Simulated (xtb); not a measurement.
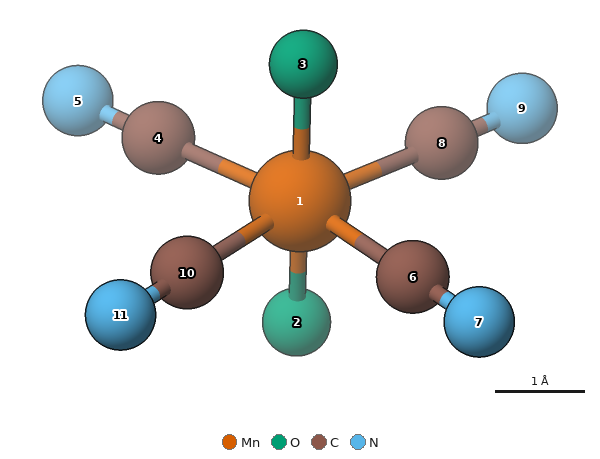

The structure as given in the input (ball-and-stick view, seen at an oblique angle; atoms are numbered from 1 in the order of the input). Sticks mark near contacts. Bond lengths as drawn: C–Mn 1.97 to 2.02 Å, C–N 1.17 Å and Mn–O 1.75 Å.

# C₄MnN₄O₂ (charge −3): frequency calculation (part 1 of 2)

- system: C₄MnN₄O₂, charge −3, multiplicity 3
- method: GFN2-xTB (xtb 6.7.1 later snapshot)

The geometry was optimised with GFN2-xTB.

Input (start.xyz)
```
11

Mn     0.069513     0.069313    -0.000913
O      0.196669     0.189356     1.741546
O      0.168431     0.174909    -1.746044
C      2.075056    -0.188272    -0.015115
N      3.235772    -0.313374    -0.022256
C     -1.897283    -0.093900     0.016708
N     -3.060571    -0.193416     0.028147
C     -0.181972     2.075689    -0.008290
N     -0.303275     3.236837    -0.014302
C     -0.099660    -1.897054     0.007903
N     -0.202682    -3.060077     0.012606
```

File xtb.inp
```
$chrg -3
$spin 2
$hess
   sccacc=1
$end
```

Hardware: 1 thread of Arm Neoverse V2, 24 GiB of memory available, shared host.

Command:
```bash
xtb --gfn 2 --hess --input xtb.inp --parallel 1 -- start.xyz | tee run.log
```

What the program printed
```
* xtb version 6.7.1
   ID    Z sym.   atoms
    1   25 Mn     1
    2    8 O      2, 3
    3    6 C      4, 6, 8, 10
    4    7 N      5, 7, 9, 11

           -------------------------------------------------
          |                Calculation Setup                |
           -------------------------------------------------

          program call               : xtb --gfn 2 --hess --input xtb.inp --parallel 1 -- start.xyz
          coordinate file            : start.xyz
          omp threads                :                     1

           -------------------------------------------------
          |                 G F N 2 - x T B                 |
           -------------------------------------------------

      * Hamiltonian:
        H0-scaling (s, p, d)           1.850000    2.230000    2.230000
        zeta-weighting                 0.500000
      * Dispersion:
        s8                             2.700000
        a1                             0.520000
        a2                             5.000000
        s9                             5.000000
      * Repulsion:
        kExp                           1.500000    1.000000
        rExp                           1.000000
      * Coulomb:
        alpha                          2.000000
        third order                    shell-resolved
        anisotropic                    true
        a3                             3.000000
        a5                             4.000000
        cn-shift                       1.200000
        cn-exp                         4.000000
        max-rad                        5.000000

          ...................................................
          :                      SETUP                      :
          :.................................................:
          :  # basis functions                  50          :
          :  # atomic orbitals                  49          :
          :  # shells                           23          :
          :  # electrons                        58          :
          :  max. iterations                   250          :
          :  Hamiltonian                  GFN2-xTB          :
          :  restarted?                      false          :
          :  GBSA solvation                  false          :
          :  PC potential                    false          :
          :  electronic temp.          300.0000000     K    :
          :  accuracy                    1.0000000          :
          :  -> integral cutoff          0.2500000E+02      :
          :  -> integral neglect         0.1000000E-07      :
          :  -> SCF convergence          0.1000000E-05 Eh   :
          :  -> wf. convergence          0.1000000E-03 e    :
          :  Broyden damping             0.4000000          :
          :  net charge                         -3          :
          :  unpaired electrons                  2          :
          ...................................................

 iter      E             dE          RMSdq      gap      omega  full diag
   1    -31.1697860 -0.311698E+02  0.161E+01    0.03       0.0  T
   2    -31.0462822  0.123504E+00  0.118E+01    0.21       1.0  T
   3    -31.4298068 -0.383525E+00  0.740E+00    0.01       1.0  T
   4    -31.6078394 -0.178033E+00  0.496E+00    0.03       1.0  T
   5    -31.6776900 -0.698507E-01  0.123E+00    0.06       1.0  T
   6    -31.6916363 -0.139463E-01  0.645E-01    0.04       1.0  T
   7    -31.6931818 -0.154546E-02  0.368E-01    0.04       1.0  T
   8    -31.6935709 -0.389072E-03  0.154E-01    0.04       1.0  T
   9    -31.6935847 -0.138196E-04  0.117E-01    0.04       1.0  T
  10    -31.6935902 -0.549148E-05  0.950E-02    0.04       1.0  T
  11    -31.6936604 -0.702047E-04  0.407E-02    0.04       1.0  T
  12    -31.6936553  0.504567E-05  0.380E-02    0.04       1.0  T
  13    -31.6936653 -0.996448E-05  0.135E-02    0.04       2.2  T
  14    -31.6936658 -0.460062E-06  0.252E-03    0.04      12.0  T
  15    -31.6936658 -0.179708E-07  0.123E-03    0.04      24.5  T
  16    -31.6936658 -0.268628E-09  0.936E-04    0.04      32.2  T
  17    -31.6936658 -0.333436E-08  0.364E-04    0.04      82.8  T

   *** convergence criteria satisfied after 17 iterations ***

         #    Occupation            Energy/Eh            Energy/eV
      -------------------------------------------------------------
         1        2.0000           -0.1994758              -5.4280
       ...           ...                  ...                  ...
        24        2.0000            0.0699814               1.9043
        25        2.0000            0.0752862               2.0486
        26        2.0000            0.0852095               2.3187
        27        2.0000            0.1082238               2.9449
        28        2.0000            0.1162833               3.1642
        29        1.0000            0.1361987               3.7062
        30        0.6860            0.1767984               4.8109 (HOMO)
        31        0.3140            0.1782832               4.8513 (LUMO)
        32                          0.2427181               6.6047
        33                          0.2479256               6.7464
        34                          0.2517296               6.8499
        35                          0.2606705               7.0932
       ...                                ...                  ...
        49                          1.6304589              44.3670
      -------------------------------------------------------------
                  HL-Gap            0.0014848 Eh            0.0404 eV
             Fermi-level            0.1518910 Eh            4.1332 eV

 transition dipole moment (au) for excitation:          29          30
     X       Y       Z
  -0.0079  -0.0036  -0.9337  total (au/Debye):    0.934   2.373
 dE (eV)             :    1.105
 oscillator strength :  0.33375E-01

 SCC (total)                   0 d,  0 h,  0 min,  0.012 sec
 SCC setup                      ...        0 min,  0.000 sec (  0.571%)
 Dispersion                     ...        0 min,  0.000 sec (  0.494%)
 classical contributions        ...        0 min,  0.000 sec (  0.055%)
 integral evaluation            ...        0 min,  0.001 sec ( 10.106%)
 iterations                     ...        0 min,  0.006 sec ( 55.796%)
 molecular gradient             ...        0 min,  0.002 sec ( 18.917%)
 printout                       ...        0 min,  0.002 sec ( 13.951%)

         :::::::::::::::::::::::::::::::::::::::::::::::::::::
         ::                     SUMMARY                     ::
         :::::::::::::::::::::::::::::::::::::::::::::::::::::
         :: total energy             -31.320613473469 Eh    ::
         :: gradient norm              0.000100900908 Eh/a0 ::
         :: HOMO-LUMO gap              0.040402676327 eV    ::
         ::.................................................::
         :: SCC energy               -31.693626454604 Eh    ::
         :: -> isotropic ES            0.859453862591 Eh    ::
         :: -> anisotropic ES          0.006533659666 Eh    ::
         :: -> anisotropic XC          0.042872827961 Eh    ::
         :: -> dispersion             -0.012039226757 Eh    ::
         :: repulsion energy           0.373012981135 Eh    ::
         :: add. restraining           0.000000000000 Eh    ::
         :: total charge              -3.000000000000 e     ::
         :::::::::::::::::::::::::::::::::::::::::::::::::::::

           -------------------------------------------------
          |                Numerical Hessian                |
           -------------------------------------------------
step length          :   0.00500
SCC accuracy         :   1.00000
Hessian scale factor :   1.00000
frozen atoms in %    :   0.00000    0
RMS gradient         :   0.00010
estimated CPU  time      0.01 min

writing file <hessian>, containing the non-mass-weighted Hessian matrix in atomic units (Eₕ/Bohr²).

 projected vibrational frequencies (cm⁻¹)
eigval :       -0.00    -0.00    -0.00     0.00     0.00     0.00
eigval :       44.35    53.58    66.35    69.33    81.53   111.51
eigval :      121.02   202.60   212.08   230.59   237.63   261.86
eigval :      283.14   299.39   366.71   382.27   385.71   386.18
eigval :      415.90   420.01   426.77   430.44   479.33  2155.27
eigval :     2163.98  2170.61  2192.57
           -------------------------------------------------
          |                Property Printout                |
           -------------------------------------------------

    * Orbital Energies and Occupations

         #    Occupation            Energy/Eh            Energy/eV
      -------------------------------------------------------------
         1        2.0000           -0.1994751              -5.4280
       ...           ...                  ...                  ...
        18        2.0000           -0.0018747              -0.0510
        19        2.0000            0.0296446               0.8067
        20        2.0000            0.0306455               0.8339
        21        2.0000            0.0423345               1.1520
        22        2.0000            0.0682572               1.8574
        23        2.0000            0.0698299               1.9002
        24        2.0000            0.0699815               1.9043
        25        2.0000            0.0752864               2.0486
        26        2.0000            0.0852098               2.3187
        27        2.0000            0.1082239               2.9449
        28        2.0000            0.1162838               3.1642
        29        1.0000            0.1361989               3.7062
        30        0.6860            0.1767985               4.8109 (HOMO)
        31        0.3140            0.1782833               4.8513 (LUMO)
        32                          0.2427187               6.6047
        33                          0.2479267               6.7464
        34                          0.2517299               6.8499
        35                          0.2606711               7.0932
        36                          0.2643992               7.1947
        37                          0.2690230               7.3205
        38                          0.2699841               7.3466
        39                          0.2820871               7.6760
        40                          0.2947464               8.0205
        41                          0.3557784               9.6812
       ...                                ...                  ...
        49                          1.6304591              44.3670
      -------------------------------------------------------------
                  HL-Gap            0.0014848 Eh            0.0404 eV
             Fermi-level            0.1518912 Eh            4.1332 eV

     #   Z          covCN         q      C6AA      α(0)
     1  25          4.705    -0.123    59.530    19.420
     2   8          0.723    -0.635    27.085     6.974
     3   8          0.723    -0.635    27.085     6.974
     4   6          1.719     0.076    29.437     8.782
     5   7          0.911    -0.486    32.862     8.291
     6   6          1.733     0.085    29.179     8.740
     7   7          0.911    -0.478    32.637     8.263
     8   6          1.719     0.076    29.437     8.782
     9   7          0.911    -0.486    32.862     8.291
    10   6          1.733     0.085    29.179     8.740
    11   7          0.911    -0.478    32.637     8.263

 Mol. C6AA /au·bohr⁶  :       3776.260928
 Mol. C8AA /au·bohr⁸  :     114305.037391
 Mol. α(0) /au        :        101.517199
```
